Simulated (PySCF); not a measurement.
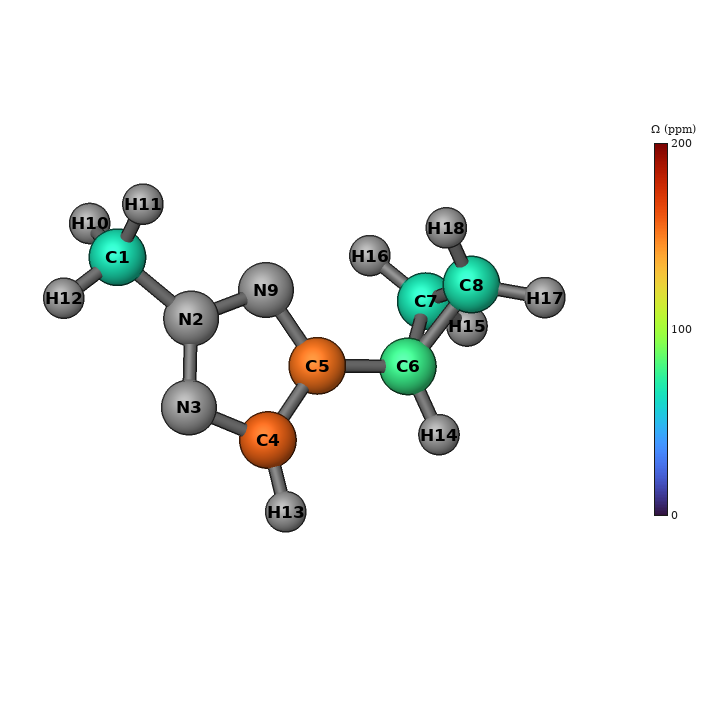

The C atoms are coloured by the span of their shielding tensor. The geometry was computed by an optimisation with GFN2-xTB. No frequency run is at hand to confirm it as a minimum. Level of theory: GIAO PBE0/pcSseg-1 NMR shielding, non-relativistic, gas phase (PySCF 2.14.0). Principal shieldings σ11 ≤ σ22 ≤ σ33, span Ω = σ33 − σ11, skew κ = 3(σiso − σ22)/Ω.

Give the shielding tensors of the C atoms.

```
  atom    σ11    σ22    σ33   σiso      Ω      κ
    C1  120.4  128.6  187.1  145.4   66.7   0.76
    C4  −31.4   58.3  125.2   50.7  156.7  −0.15
    C5  −34.0    2.2  118.4   28.9  152.4   0.52
    C6  144.7  162.7  222.5  176.6   77.8   0.54
C7, C8  139.7  173.3  207.3  173.4   67.6   0.01
```

Shieldings and span in ppm.

Time and hardware: the PBE0/pcSseg-1 NMR shielding run behind this (18 atoms in its input) needed 67 s of wall time on one thread of Arm Neoverse N1, with a peak memory of 0.91 GiB. The host was shared with other jobs, which can slow a run.
